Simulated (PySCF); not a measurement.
**Run report: C6H10OSi, excited-state calculation**

The run: excited-state calculation of C6H10OSi, SMILES CO[Si]1(C)C=CC=C1. Method and program: TDDFT wB97X-D/def2-SVPD, vertical, gas phase, core orbitals frozen in the response (PySCF 2.14.0).

Some settings of this run were made unusual or wrong on purpose. The geometry comes from this level: GFN2-xTB.

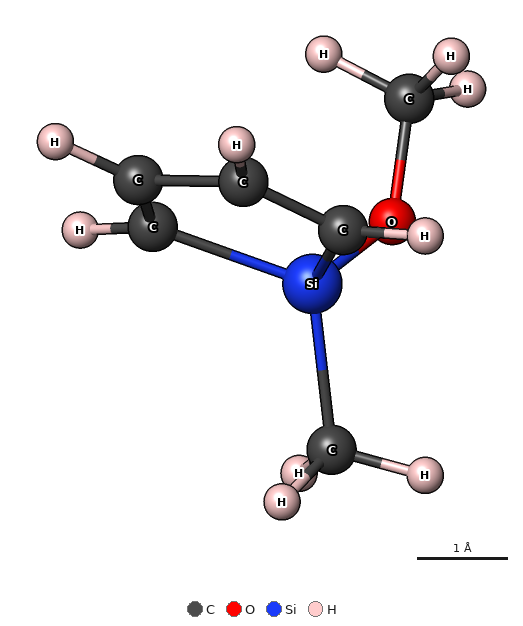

The structure (ball-and-stick view, seen at a tilt). Bond lengths as drawn: C–C 1.34 to 1.46 Å, C–H 1.08 to 1.09 Å, C–O 1.40 Å, C–Si 1.89 to 1.90 Å and O–Si 1.63 Å.

Input:
```
{"job": {"kind": "uv", "xc": "wB97X-D", "basis": "def2-SVPD", "nstates": 6, "ntriplets": 0, "tda": false, "grid": 0, "scf": {"max_cycle": 56}}, "charge": 0, "multiplicity": 1}
C      2.494598     0.348394     0.465141
O      1.636543    -0.649149    -0.009276
Si     0.015839    -0.550010    -0.195793
C     -0.446778    -2.254365    -0.868900
C     -0.626136     0.954271    -1.161365
C     -1.426073     1.681795    -0.375329
C     -1.612311     1.193651     0.987712
C     -0.963829     0.069602     1.308629
H      3.507460    -0.055679     0.459882
H      2.225893     0.641876     1.482366
H      2.452722     1.233437    -0.173587
H     -1.515372    -2.317809    -1.036439
H      0.056585    -2.450018    -1.808665
H     -0.165392    -3.035122    -0.171788
H     -0.430364     1.230246    -2.184597
H     -1.924666     2.590200    -0.684741
H     -2.245886     1.747667     1.666716
H     -1.041592    -0.372670     2.288379
```

The first line tells a small driver script what to run in PySCF; the rest is the geometry in Å.

Run on 1 CPU thread, shared host.

Launch command:
```bash
OMP_NUM_THREADS=1 python <driver script> task.json out
```

Log:
```
final grid: 15432 points
cycle   1  E = -598.7776288229  dE =  1.235e+00  |g| = 6.723e-01  |ddm| = 9.145e+00
cycle   2  E = -598.7657951245  dE =  1.183e-02  |g| = 7.666e-01  |ddm| = 1.909e+00
cycle   3  E = -598.8728069608  dE = -1.070e-01  |g| = 7.735e-02  |ddm| = 8.742e-01
cycle   4  E = -598.8740973197  dE = -1.290e-03  |g| = 2.834e-02  |ddm| = 2.062e-01
cycle   5  E = -598.8743208060  dE = -2.235e-04  |g| = 3.934e-03  |ddm| = 9.467e-02
cycle   6  E = -598.8743254539  dE = -4.648e-06  |g| = 1.732e-03  |ddm| = 2.337e-02
cycle   7  E = -598.8743263777  dE = -9.237e-07  |g| = 7.516e-04  |ddm| = 5.824e-03
cycle   8  E = -598.8743265634  dE = -1.857e-07  |g| = 1.475e-04  |ddm| = 3.182e-03
cycle   9  E = -598.8743265758  dE = -1.240e-08  |g| = 4.423e-05  |ddm| = 8.128e-04
cycle  10  E = -598.8743265773  dE = -1.535e-09  |g| = 1.265e-05  |ddm| = 2.117e-04
cycle  11  E = -598.8743265774  dE = -1.464e-10  |g| = 5.556e-06  |ddm| = 5.262e-05
converged SCF energy = -598.8743265774

Static polarisability (au): isotropic 93.728, principal 83.791 89.696 107.696

Singlet excitations
state   eV       nm        f      main configurations
  1   4.1802    296.6   0.04481   H->L 0.98
  2   4.9758    249.2   0.00121   H-1->L 0.89, H-4->L 0.09
  3   5.7716    214.8   0.01730   H-2->L 0.92
  4   6.7447    183.8   0.00084   H-4->L 0.86, H-1->L 0.09
  5   6.7957    182.4   0.00002   H->L+1 0.49, H->L+2 0.37
  6   6.8918    179.9   0.05675   H-3->L 0.68, H->L+5 0.20, H-5->L 0.10
```

What the run reported:

| quantity | value |
| --- | --- |
| outcome | converged |
| total energy | −598.874327 hartree |
| HOMO | −8.43 eV |
| LUMO | 0.16 eV |
| dipole moment | 0.85 D |
| mean polarisability | 93.73 a.u. |
| lowest excitation | 4.18 eV |
| wall time | 81 s |
| peak memory | 1.1 GiB |

Diagnosis:

Some settings of this run were drawn to be unusual or wrong; see grid = 0. It converged; results that depend on the unusual settings are not reference values.

Hardware: one thread of Intel Xeon at 2.5 GHz. The machine was shared with other jobs.
